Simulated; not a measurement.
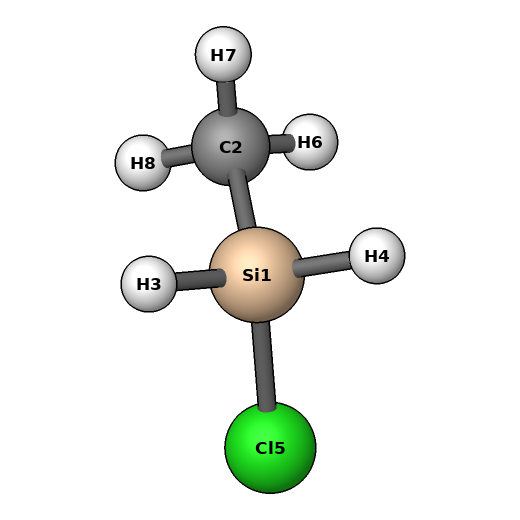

The questions are on Mulliken charges. Computed geometry: PBE0-D4/def2-TZVP optimisation. Properties computed with RKS PBE0-D4/def2-TZVP.

Question: Which atom carries the highest charge (most positive or least negative)?

Answer: Si1 (0.36 e).

Question: And the lowest?

Answer: C2 (−0.49 e).

List the Mulliken charges.

```json
{"atom": "Si1", "value (e)": "0.36"}
{"atom": "C2", "value (e)": "−0.49"}
{"atom": "H3", "value (e)": "−0.02"}
{"atom": "H4", "value (e)": "−0.02"}
{"atom": "Cl5", "value (e)": "−0.27"}
{"atom": "H6", "value (e)": "0.15"}
{"atom": "H7", "value (e)": "0.14"}
{"atom": "H8", "value (e)": "0.15"}
```

Mulliken values depend strongly on the basis set and can even reverse the polarity of a bond.

Cost: the PBE0-D4/def2-TZVP vibrational analysis behind this (8 atoms in its input) took 33 s (wall time) on 4 threads of Arm Neoverse V2. The host was shared with other jobs. The program was a development build.
